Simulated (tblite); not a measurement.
# SeOF2 (SMILES O=[Se](F)F) at GFN1-xTB

What is the vertical singlet–triplet gap of SeOF2 at GFN1-xTB? 

Program for the calculation: tblite 0.8.0.

14 further runs of the same task are left out: 14 set aside as unsound or not needed.

### 1 The structure to begin with

The species is SeOF2 (4 atoms), meant as a singlet with charge 0. SMILES: `O=[Se](F)F`. The shape comes from GFN2-xTB, which is rough for such elements, and wasn't checked as a minimum.

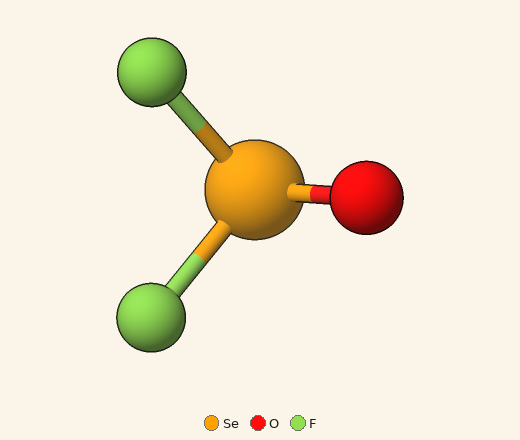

The structure, seen from a chosen angle (selenium orange, oxygen red, fluorine green).

### 2 Energy and forces at GFN1-xTB

File job.py:

```python
import json
import numpy as np
from tblite.interface import Calculator

symbols = ["Se", "O", "F", "F"]
numbers = np.array([34, 8, 9, 9])
positions = np.array([  # bohr
    [0.232720, 0.004951, 1.177942],
    [2.785419, -0.058222, -0.148740],
    [-1.459417, 2.475107, -0.533923],
    [-1.558703, -2.421835, -0.495278],
])

calc = Calculator("GFN1-xTB", numbers, positions, charge=0, uhf=0)
calc.set("accuracy", 0.1)
calc.add("spin-polarization", 1.0)
res = calc.singlepoint()

print(f"Energy: {res.get('energy') * 2625.4996:.8f} kJ/mol")
eps = np.atleast_2d(res.get("orbital-energies")) * 27.211386
occ = np.atleast_2d(res.get("orbital-occupations"))
filled = occ.sum(axis=0) if eps.shape[0] == 1 else occ[0]
homo = np.nonzero(filled > 0.5)[0].max()
print("  MO   occupation   energy/eV")
for i in range(max(0, homo - 4), min(eps.shape[1], homo + 5)):
    print(f"{i + 1:4d} {filled[i]:10.4f} {eps[0, i]:12.4f}")
mu = res.get("dipole") * 2.541746
print(f"Dipole moment: {np.linalg.norm(mu):.4f} D, components " + " ".join(f"{c:.4f}" for c in mu))
q = res.get("charges")
g = res.get("gradient")
print("atom     charge      dE/dx        dE/dy        dE/dz   (Eh/bohr)")
for i, s in enumerate(symbols):
    print(f"{s:<2}{i + 1:<3} {q[i]:9.4f} {g[i, 0]:12.7f} {g[i, 1]:12.7f} {g[i, 2]:12.7f}")
print(f"gradient norm {np.linalg.norm(g):.6f} Eh/bohr")
out = {k: np.asarray(res.get(k)).tolist() for k in ("energy", "gradient", "charges", "dipole", "orbital-energies", "orbital-occupations")}
out.update(symbols=symbols, positions=(positions * 0.529177210903).tolist())
json.dump(out, open("results.json", "w"))
```

On the command line:

```bash
$ python job.py
```

Output:

```text
------------------------------------------------------------
  cycle        total energy    energy error   density error
------------------------------------------------------------
      1     -16.47530161368  -1.6499909E+01   7.9535577E-01
      2     -16.37383593337   1.0146568E-01   9.7133761E-01
      3     -17.43128352445  -1.0574476E+00   4.6478157E-01
      4     -18.24165863047  -8.1037511E-01   6.9760920E-02
      5     -18.22481095251   1.6847678E-02   7.5503623E-02
      6     -18.23736017745  -1.2549225E-02   5.9774455E-02
      7     -18.24535729324  -7.9971158E-03   1.0735487E-02
      8     -18.24584790239  -4.9060915E-04   2.8904984E-03
      9     -18.24584051077   7.3916189E-06   1.3443621E-03
     10     -18.24584817787  -7.6671037E-06   3.9818872E-04
     11     -18.24584879303  -6.1515353E-07   1.2265664E-04
     12     -18.24584880802  -1.4994960E-08   4.2374269E-06
     13     -18.24584880810  -8.3410612E-11   2.4124324E-07
------------------------------------------------------------

 total:                                   0.006 sec
Energy: -47904.46874734 kJ/mol
  MO   occupation   energy/eV
   9     1.0000     -16.2080
  10     1.0000     -15.8558
  11     1.0000     -15.8246
  12     1.0000     -15.7381
  13     1.0000     -15.4049
  14     0.0000     -10.7995
  15     0.0000      -9.7797
  16     0.0000      -7.4302
  17     0.0000      -4.9120
Dipole moment: 4.2522 D, components -0.7411 0.0504 4.1868
atom     charge      dE/dx        dE/dy        dE/dz   (Eh/bohr)
Se1      0.6848    0.0725387   -0.0012062    0.0273032
O 2     -0.2934   -0.0462765    0.0010358    0.0135724
F 3     -0.1957   -0.0127407    0.0194037   -0.0205737
F 4     -0.1957   -0.0135215   -0.0192333   -0.0203019
gradient norm 0.101304 Eh/bohr
```

Wall time 0.45 s (1 thread of Intel Xeon at 2.70GHz, shared host).

### 3 The triplet

File xtb_job.py:

```python
import json
import numpy as np
from ase import Atoms
from ase.units import Bohr
from tblite.ase import TBLite
from ase.units import kcal, mol as mol_
from ase.units import Debye

system = Atoms(["Se", "O", "F", "F"], positions=Bohr * np.array([
    [0.232720, 0.004951, 1.177942],
    [2.785419, -0.058222, -0.148740],
    [-1.459417, 2.475107, -0.533923],
    [-1.558703, -2.421835, -0.495278],
]))
start = system.get_positions()

system.calc = TBLite(
    method="GFN1-xTB",
    charge=0,
    multiplicity=3,
    accuracy=0.1,
    spin_polarization=1.0,
    verbosity=0,
)
print(f"E: {system.get_potential_energy() / (kcal / mol_):.6f} kcal/mol")
print(f"Dipole: {np.linalg.norm(system.get_dipole_moment()) / Debye:.4f} D")
for a, q in zip(system, system.get_charges()):
    print(f"{a.symbol}{a.index + 1} {q:+.4f}")
print("Forces (eV/angstrom):")
for a, F in zip(system, system.get_forces()):
    print(f"{a.symbol:<2} {F[0]:11.6f} {F[1]:11.6f} {F[2]:11.6f}")
json.dump(dict(energy=system.get_potential_energy(), forces=system.get_forces().tolist(), dipole=system.get_dipole_moment().tolist(), charges=system.get_charges().tolist(),
               symbols=system.get_chemical_symbols(), start=start.tolist(), final=system.positions.tolist()), open("results.json", "w"))
```

On the command line:

```bash
$ python xtb_job.py
```

Output:

```text
E: -11342.990817 kcal/mol
Dipole: 2.6627 D
Se1 +0.5910
O2 -0.2695
F3 -0.1607
F4 -0.1608
Forces (eV/angstrom):
Se   -2.160071    0.072760    2.919519
O     3.509988   -0.087279   -1.736456
F    -0.680435   -0.292324   -0.587702
F    -0.669481    0.306843   -0.595361
```

Wall time 0.35 s (1 thread of Intel Xeon at 2.70GHz, shared host).

### 4 Outcome

At GFN1-xTB:

| quantity | value |
| --- | --- |
| singlet: total energy | -18.24585 Eh |
| singlet: dipole moment | 4.25 D |
| singlet: HOMO energy | -15.40 eV |
| singlet: LUMO energy | -10.80 eV |
| singlet: HOMO–LUMO gap | 4.61 eV |
| singlet: largest force on an atom | 3.986 eV/Å |
| triplet: total energy | -18.07621 Eh |
| triplet: dipole moment | 2.66 D |
| triplet: largest force on an atom | 3.917 eV/Å |
| vertical energy of the triplet above the singlet | 4.616 eV |

**Reading.** At this shape the triplet lies 4.62 eV (106 kcal/mol) above the singlet. The largest force (singlet) is 3.99 eV/Å: the shape isn't a stationary point for this species at this level.
